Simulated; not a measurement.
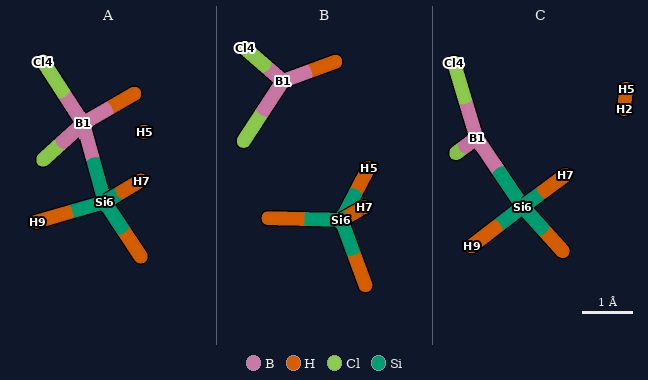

Three geometries of BSiH₅Cl₂: a saddle point and the two relaxed ends that it joins, in shuffled order. The picture is a stick view, seen from a free direction. Sticks join atoms that are closer than about 1.2 times the sum of their covalent radii (a little more with hydrogen).

Stationary points at PBE0-D4/def2-TZVP, single-point energies with CCSD(T)/CBS (def2-TZVPP where no basis is named). The energies are electronic, without zero-point or thermal terms, and both ends are the relaxed geometries reached downhill from the saddle, with any fragments still in contact. CCSD(T)/CBS stands for a frozen-core estimate: MP2 correlation extrapolated from def2-TZVPP and def2-QZVPP, CCSD(T) minus MP2 from the smaller set.

Which frame is the transition state, what reaction does it lead through, and what barrier is to be expected?

Answer. Frame A is the saddle point. Counted by bonded pieces, B holds BHCl₂ + SiH₄ and C holds H₂ + SiBH₃Cl₂. From B over the saddle to C, bonds form: B–Si (3.83 → 2.11 → 2.02 Å), H–H (2.85 → 1.02 → 0.75 Å). Bonds break: B–H (1.19 → 1.30 → 3.20 Å), H–Si (1.49 → 2.01 → 3.49 Å). The saddle has one imaginary mode, 828i cm⁻¹. The end B keeps a soft imaginary mode of 30i cm⁻¹, so it isn't quite a minimum. With CCSD(T)/CBS the barrier is 135.4 kJ/mol from B and 96.4 kJ/mol from C, and C lies 39.0 kJ/mol above B.

Time and hardware: 3 of the runs behind this (PBE0-D4/def2-TZVP vibrational analysis; inputs of 9 atoms) needed 87 to 96 s of wall time each, on 4 threads of Arm Neoverse V1. Launch command: `dft run in.yaml --threads 4 --pin off --events-out ev --progress --plain --max-ram 9574MiB`. The hosts were shared, so the times are rough. The program was a development build.
